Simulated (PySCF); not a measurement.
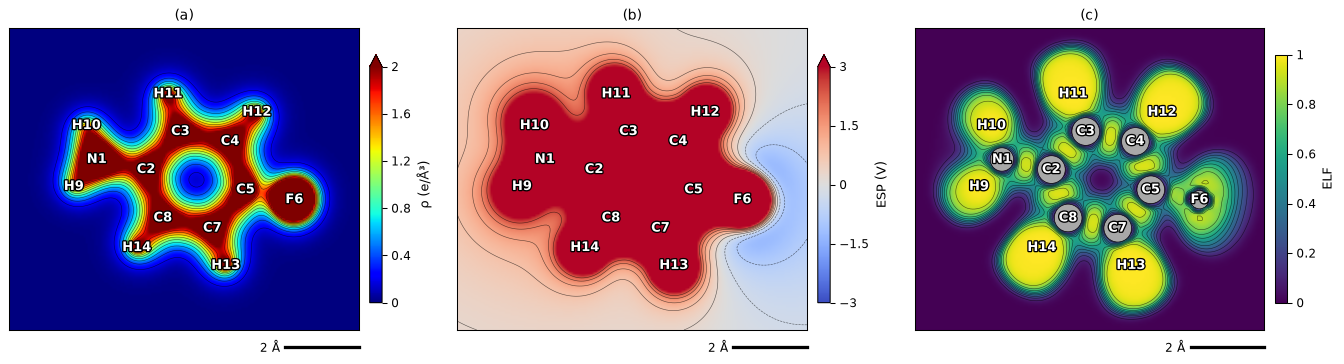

The picture shows: C6H6FN. (a) electron density; (b) electrostatic potential; (c) electron localisation function on the plane of atoms C4, C3 and H11. Grey discs cover the atomic cores in the ELF map.

Geometry: GFN2-xTB.

These are results of PBE0/def2-SVPD, SCF density, in a chloroform solvent model in PySCF 2.14.0, not measurements.

```xyz
14

N     2.3049    0.1712   -0.0266
C     0.9298    0.0699   -0.0264
C     0.1344    1.2128    0.0789
C    -1.2403    1.1117    0.1541
C    -1.8233   -0.1414    0.1216
F    -3.1729   -0.2449    0.1911
C    -1.0632   -1.2913    0.0161
C     0.3109   -1.1815   -0.0588
H     2.8145   -0.6226   -0.3783
H     2.6898    1.0658   -0.2813
H     0.6044    2.1849    0.1044
H    -1.8604    1.9904    0.2337
H    -1.5473   -2.2545   -0.0096
H     0.9181   -2.0710   -0.1410
```

> Read the bonding off the picture.

The plane passes through N, C, F and H nuclei.
C–F (1.36 Å): ρ at the midpoint is about 2.2 e/Å³, with its minimum of 1.7 e/Å³ about 0.5 Å from C; the ELF peaks at about 0.85 between the atoms; a shared but strongly polarised pair.
C–N (1.38 Å): the density is about 2.2 e/Å³ at the midpoint; the ELF peaks at about 0.95 between the atoms; localised, covalent bonding.
C–C (1.38 Å): ρ is about 2.1 e/Å³ halfway; the ELF peaks at about 0.95 between the atoms, as expected for localised, covalent bonding.
N–H (1.01 Å): the density is about 2.9 e/Å³ at the midpoint; the ELF climbs to about 1 towards the hydrogen, as it does in any bond to H; an ordinary covalent bond to hydrogen.
C–H (1.08 Å): ρ at the midpoint is about 2 e/Å³; the ELF climbs to about 1 towards the hydrogen: an ordinary covalent bond to hydrogen.
The ELF also peaks beside F6, away from the bonds: lone-pair regions.
Outside the dense part of the molecule the potential is most negative (−1.3 V) near F6.

Run time: the TDDFT PBE0/def2-SVPD run behind this (14 atoms in its input) took 32 s on one thread of Arm Neoverse V1, with a peak memory of 0.93 GiB. The host was shared with other jobs, which can slow a run.
